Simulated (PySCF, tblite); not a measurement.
# K₄H₄: changes of charge

Aim: compute the changes of charge of K₄H₄.

Programs: tblite 0.8.0 and PySCF 2.14.0, with routines of our own; each step states its level. All values are computed. Atoms count from 0.

## (1) The system as given

8 atoms, charge 0, multiplicity 1; geometry from: start built from the parent or by distance geometry.

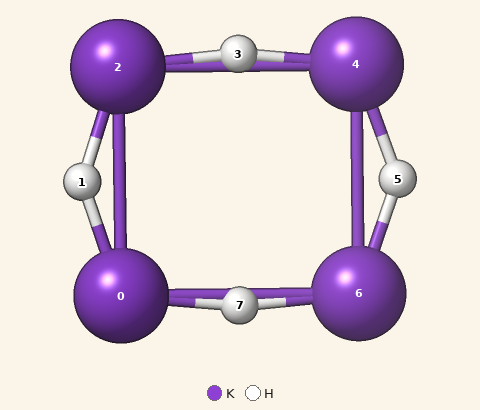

The starting geometry (potassium purple, hydrogen white); sticks join atoms by distance alone.

## (2) Optimising the geometry with GFN2-xTB

What the job is given:

```
{"job": {"kind": "relax", "xc": "GFN2-xTB", "basis": "xTB"}, "charge": 0, "multiplicity": 1}
K      2.047200    -1.357100    -0.835100
H      2.426100    -0.072600     0.485600
K      1.637600     1.222600     1.600400
H     -0.226200     1.456200     1.301000
K     -2.026600     1.376700     0.810100
H     -2.448100     0.080600    -0.518400
K     -1.627100    -1.254200    -1.577100
H      0.235200    -1.433400    -1.315700
```

The run is started by

```sh
OMP_NUM_THREADS=1 python redox_run.py task.json out
```

The driver reads the jobs from task.json and runs them one after another.

The log of the run:

```text
step      E/eV     max force
  0     -80.30031    0.102
  1     -80.30072    0.093
  2     -80.30264    0.040
  3     -80.30269    0.035
  4     -80.30309    0.016
  5     -80.30314    0.018
  6     -80.30316    0.019
  7     -80.30319    0.018
  8     -80.30325    0.015
  9     -80.30330    0.012
 10     -80.30332    0.009
```

Step by step:

```tsv
step	energy from step 0 (eV)	largest force (eV/Å)
0	0.0000	0.1016
1	-0.0004	0.0933
2	-0.0023	0.0396
3	-0.0024	0.0349
4	-0.0028	0.0157
5	-0.0028	0.0179
6	-0.0029	0.0193
7	-0.0029	0.0181
8	-0.0029	0.0150
9	-0.0030	0.0116
10	-0.0030	0.0090
```

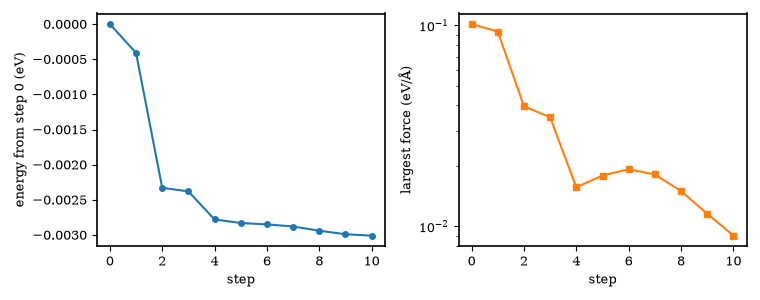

Energy and largest force along the relaxation.

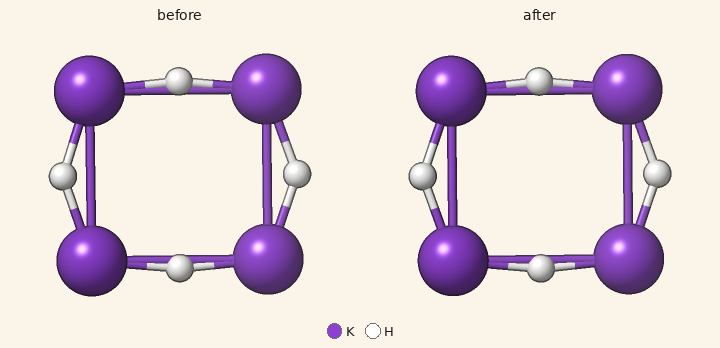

The geometry before (left) and after (right).

Distances of close pairs at the start and the end, largest changes first:

```tsv
bond	before (Å)	after (Å)	change (Å)
K2–H3	1.902	1.874	-0.028
K2–K4	3.752	3.732	-0.020
K0–K6	3.750	3.734	-0.016
K4–H5	1.903	1.889	-0.015
K6–H7	1.889	1.877	-0.012
K4–K6	3.575	3.563	-0.011
K0–H1	1.881	1.889	+0.008
H3–K4	1.868	1.876	+0.008
```

The end geometry stands in the next job.

## (3) Vibrational analysis with GFN2-xTB

What the job is given:

```
{"job": {"kind": "ir", "xc": "GFN2-xTB", "basis": "xTB"}, "charge": 0, "multiplicity": 1}
K      2.036596    -1.349248    -0.837934
H      2.443494    -0.078149     0.499138
K      1.620022     1.230999     1.584417
H     -0.221754     1.444006     1.310838
K     -2.025454     1.377457     0.799772
H     -2.439582     0.081766    -0.510603
K     -1.622805    -1.249540    -1.574018
H      0.227587    -1.438465    -1.320739
```

The log of the run:

```text
mode    cm-1     km/mol
  1      10.1      0.00
  2      39.1      0.00
  3      94.3      0.00
  4     159.5     55.63
  5     164.6     51.79
  6     169.3      0.02
  7     259.4      4.19
  8     320.0      0.34
  9     324.6      0.59
 10     366.1      0.00
 11     477.3   1849.20
 12     490.8   3307.57
 13     642.2   1964.00
 14     714.6      0.04
 15    1130.0      0.07
 16    1183.4   1386.47
 17    1311.3   1283.89
 18    1328.9      5.48
ZPE 54.942  H(298)-E 82.611  G(298)-E -37.845 kJ/mol  S 404.01 J/(mol K)
```

The strongest bands and the atoms that carry them (share of the mass-weighted mode):

```tsv
cm⁻¹	km/mol	atoms
160	55.6	K0 25 %, K6 25 %, K4 24 %, K2 24 %
165	51.8	K2 24 %, K0 24 %, K6 24 %, K4 24 %
477	1849.2	H3 48 %, H7 48 %
491	3307.6	H7 27 %, H3 26 %, H1 22 %, H5 22 %
642	1964.0	H5 48 %, H1 47 %
1183	1386.5	H5 50 %, H1 49 %
1311	1283.9	H7 55 %, H3 43 %
1329	5.5	H3 47 %, H7 35 %
```

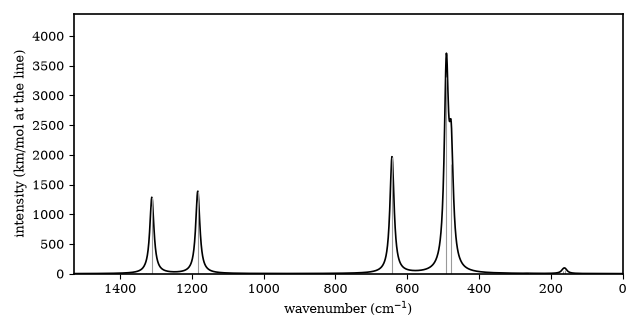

The infrared spectrum from these modes, unscaled. Lines are broadened to a width of 14 cm⁻¹ (Lorentzian).

## (4) Relaxing the molecule at PBE-D3(BJ)/def2-SVP

The job, as its differences from that of step 3:

```diff
@@ -1,2 +1,2 @@
-{"job": {"kind": "ir", "xc": "GFN2-xTB", "basis": "xTB"}, "charge": 0, "multiplicity": 1}
+{"job": {"xc": "PBE", "basis": "def2-SVP", "d3": "d3bj", "grid": 1, "kind": "geom"}, "charge": 0, "multiplicity": 1}
 K      2.036596    -1.349248    -0.837934
```

The log of the run:

```text
step   0  E = -2400.64465797  max force = 0.051821
step   1  E = -2400.70187789  max force = 0.040363
step   2  E = -2400.75825573  max force = 0.028804
step   3  E = -2400.80946809  max force = 0.016864
step   4  E = -2400.83903260  max force = 0.005987
step   5  E = -2400.84389864  max force = 0.002946
step   6  E = -2400.84570873  max force = 0.001857
step   7  E = -2400.84691732  max force = 0.001405
step   8  E = -2400.84748759  max force = 0.001299
step   9  E = -2400.84774256  max force = 0.001029
step  10  E = -2400.84796258  max force = 0.000424
step  11  E = -2400.84811888  max force = 0.000334
step  12  E = -2400.84819804  max force = 0.000239
step  13  E = -2400.84819788  max force = 0.000213
optimisation converged
```

It took 76 s on 1 thread of Arm Neoverse V1, shared host; peak memory 0.46 GiB.

Relaxation path:

```tsv
step	energy from step 0 (eV)	largest force component (eV/Å)
0	0.0000	2.6647
1	-1.5570	2.0755
2	-3.0912	1.4812
3	-4.4847	0.8672
4	-5.2892	0.3079
5	-5.4216	0.1515
6	-5.4709	0.0955
7	-5.5038	0.0722
8	-5.5193	0.0668
9	-5.5262	0.0529
10	-5.5322	0.0218
11	-5.5365	0.0172
12	-5.5386	0.0123
13	-5.5386	0.0110
```

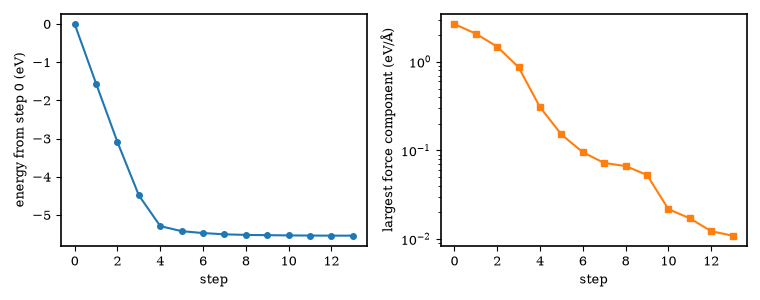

Energy and largest force along the relaxation.

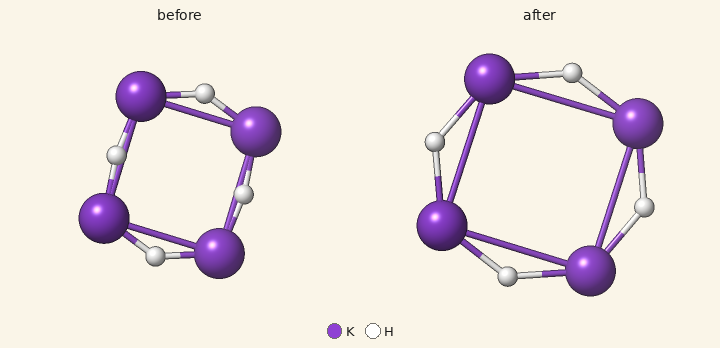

The geometry before (left) and after (right).

Distances of close pairs at the start and the end, largest changes first:

```tsv
bond	before (Å)	after (Å)	change (Å)
K4–K6	3.563	4.592	+1.028
K0–K2	3.564	4.591	+1.027
K2–K4	3.732	4.546	+0.814
K0–K6	3.734	4.520	+0.786
K2–H3	1.874	2.460	+0.586
H3–K4	1.876	2.461	+0.585
K0–H7	1.874	2.458	+0.583
K6–H7	1.877	2.458	+0.580
```

The next job starts from the end point, and lists it.

```tsv
at the end point	value
point group (found at 0.08 Å tolerance)	C2h
rotational constants (GHz, main isotopes)	0.625, 0.592, 0.304
dipole moment (D)	0.09
```

## (5) Single point (K4H4): r2SCAN-D3(BJ)/ma-def2-SVP

Geometry: PBE-D3(BJ)/def2-SVP.

What the job is given:

```
{"job": {"kind": "sp", "xc": "r2SCAN", "basis": "ma-def2-SVP", "d3": "d3bj", "grid": 3}, "charge": 0, "multiplicity": 1}
K      2.464947    -1.710655    -1.059916
H      3.055994    -0.091853     0.689585
K      1.956649     1.618306     2.060584
H     -0.384675     2.365059     2.178366
K     -2.470159     1.737518     1.032717
H     -3.054134     0.089064    -0.690656
K     -1.944755    -1.624568    -2.050123
H      0.393480    -2.364053    -2.209685
```

The log of the run:

```text
coarse grid: 38832 points
cycle   1  E = -2401.4885642074  dE = -4.984e-01  |g| = 4.198e-01  |ddm| = 2.591e+00
cycle   2  E = -2401.5264812761  dE = -3.792e-02  |g| = 2.984e-01  |ddm| = 1.647e+00
cycle   3  E = -2401.5936988423  dE = -6.722e-02  |g| = 2.804e-02  |ddm| = 8.368e-01
cycle   4  E = -2401.5942669234  dE = -5.681e-04  |g| = 3.228e-03  |ddm| = 8.098e-02
cycle   5  E = -2401.5942720389  dE = -5.115e-06  |g| = 8.524e-04  |ddm| = 9.668e-03
final grid: 119392 points
cycle   6  E = -2401.5959353707  dE = -6.973e-07  |g| = 5.190e-04  |ddm| = 8.426e-03
cycle   7  E = -2401.5959354621  dE = -9.139e-08  |g| = 3.374e-04  |ddm| = 2.532e-03
cycle   8  E = -2401.5959355341  dE = -7.201e-08  |g| = 2.077e-05  |ddm| = 9.466e-04
cycle   9  E = -2401.5959355343  dE = -2.683e-10  |g| = 6.745e-06  |ddm| = 5.236e-05
converged SCF energy = -2401.5959355343
```

It took 11 s on 1 thread of Arm Neoverse V1, shared host; peak memory 0.45 GiB.

## (6) Single point (K₄H₄+ (doublet)): r2SCAN-D3(BJ)/ma-def2-SVP

Geometry: PBE-D3(BJ)/def2-SVP, that of another charge or spin state.

The job, as its differences from that of step 5:

```diff
@@ -1,2 +1,2 @@
-{"job": {"kind": "sp", "xc": "r2SCAN", "basis": "ma-def2-SVP", "d3": "d3bj", "grid": 3}, "charge": 0, "multiplicity": 1}
+{"job": {"kind": "sp", "xc": "r2SCAN", "basis": "ma-def2-SVP", "d3": "d3bj", "grid": 3}, "charge": 1, "multiplicity": 2}
 K      2.464947    -1.710655    -1.059916
```

The log of the run:

```text
final grid: 119392 points
cycle   1  E = -2401.3971579915  dE =  1.531e-07  |g| = 2.723e-04  |ddm| = 8.398e-04
cycle   2  E = -2401.3971338714  dE =  2.412e-05  |g| = 3.378e-03  |ddm| = 1.037e-02
cycle   3  E = -2401.3971579549  dE = -2.408e-05  |g| = 3.251e-04  |ddm| = 9.923e-03
cycle   4  E = -2401.3971581384  dE = -1.834e-07  |g| = 6.083e-05  |ddm| = 8.958e-04
cycle   5  E = -2401.3971581462  dE = -7.860e-09  |g| = 6.401e-06  |ddm| = 1.761e-04
converged SCF energy = -2401.3971581462
```

It took 2.5 min on 1 thread of Arm Neoverse V1, shared host; peak memory 0.48 GiB.

## (7) Geometry optimisation with GFN2-xTB

This step treats K4H4+ (doublet).

What the job is given:

```
{"job": {"kind": "relax", "xc": "GFN2-xTB", "basis": "xTB"}, "charge": 1, "multiplicity": 2}
K      2.481200    -1.716800    -1.065200
H      3.045300    -0.083200     0.666600
K      1.974100     1.610700     2.063800
H     -0.387200     2.379700     2.157800
K     -2.473400     1.733700     1.044100
H     -3.065100     0.087300    -0.699400
K     -1.944300    -1.618700    -2.061100
H      0.404900    -2.355000    -2.204700
```

The log of the run:

```text
step      E/eV     max force
  0     -67.76806    0.489
  1     -67.78154    0.488
  2     -68.14177    0.420
  3     -68.43617    0.318
  4     -68.64447    0.241
  5     -68.75381    0.297
  6     -68.77202    0.322
  7     -68.77840    0.320
  8     -68.90132    0.160
  9     -68.94145    0.107
 10     -68.96140    0.033
 11     -68.96156    0.033
 12     -68.96161    0.032
 13     -68.96221    0.019
 14     -68.96229    0.018
 15     -68.96232    0.016
 16     -68.96234    0.015
 17     -68.96240    0.012
 18     -68.96246    0.009
```

Along the way:

```tsv
step	energy from step 0 (eV)	largest force (eV/Å)
0	0.0000	0.4891
1	-0.0135	0.4877
2	-0.3737	0.4195
3	-0.6681	0.3180
4	-0.8764	0.2412
5	-0.9857	0.2974
6	-1.0040	0.3219
7	-1.0103	0.3196
8	-1.1333	0.1601
9	-1.1734	0.1065
10	-1.1933	0.0325
11	-1.1935	0.0334
12	-1.1935	0.0321
13	-1.1941	0.0187
14	-1.1942	0.0181
15	-1.1943	0.0160
16	-1.1943	0.0150
17	-1.1943	0.0121
18	-1.1944	0.0095
```

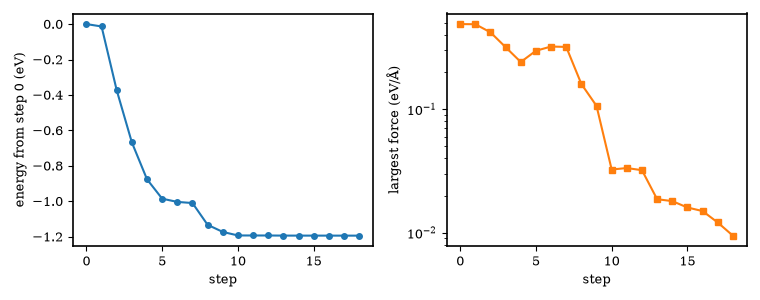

Energy and force, step by step.

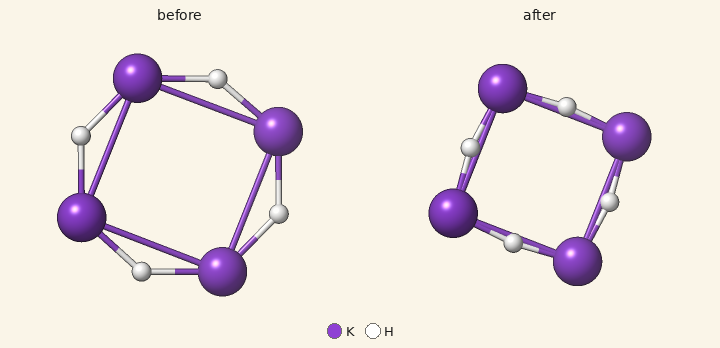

The geometry before (left) and after (right).

Distances of close pairs at the start and the end, largest changes first:

```tsv
bond	before (Å)	after (Å)	change (Å)
K4–K6	4.600	4.066	-0.534
K0–K2	4.596	4.066	-0.530
K2–K4	4.565	4.056	-0.508
K0–K6	4.537	4.057	-0.480
K2–H3	2.485	2.044	-0.441
K4–H5	2.470	2.039	-0.431
K6–H7	2.466	2.046	-0.421
K0–H7	2.453	2.040	-0.413
```

The end geometry stands in the next job.

[end of part 1 of 2]
